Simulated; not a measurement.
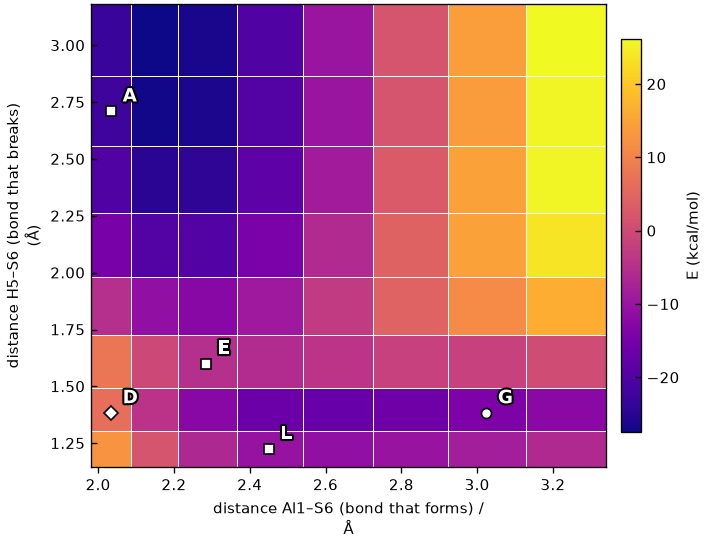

The reacting system CH6AlFS (fragments CH₄AlF + H₂S where the first distance is long, CH₄AlFS + H₂ where the second is long). First axis: distance Al1–S6 (bond that forms). Second axis: distance H5–S6 (bond that breaks). Relaxed at each point: all other coordinates. The scan uses an 8 × 8 grid. Points are written as (first, second). Energies: kcal/mol, counted from a guessed transition structure relaxed with its forming and breaking bonds held. Energies and slopes of some neighbouring points disagree (a jump in structure or state, or too coarse a mesh). The reference is spin-restricted, so regions where a bond is pulled apart into radicals lie too high. All numbers below come from RKS PBE0-D4/def2-SVP.

In the figure: one coloured cell a grid point, lettered points.

Is L the lowest point of the computed grid?

Answer. No. L lies 17.1 kcal/mol above the lowest grid point, which is at (2.139 Å, 3.024 Å).

Rank the lettered points by energy, lowest first.

Answer. A (−22.5 kcal/mol), G (−14.3 kcal/mol), L (−10.4 kcal/mol), E (−5.2 kcal/mol), D (6.4 kcal/mol).

The run behind this (10 atoms in its input) took 24 min of wall time on one thread of Arm Neoverse V2. Launch command: `dft run input.yaml --threads 1 --pin off --max-ram 2560MiB --backend cpu --events-out ev --progress --plain --runs-dir out`. The host was shared, and the program was a development build.
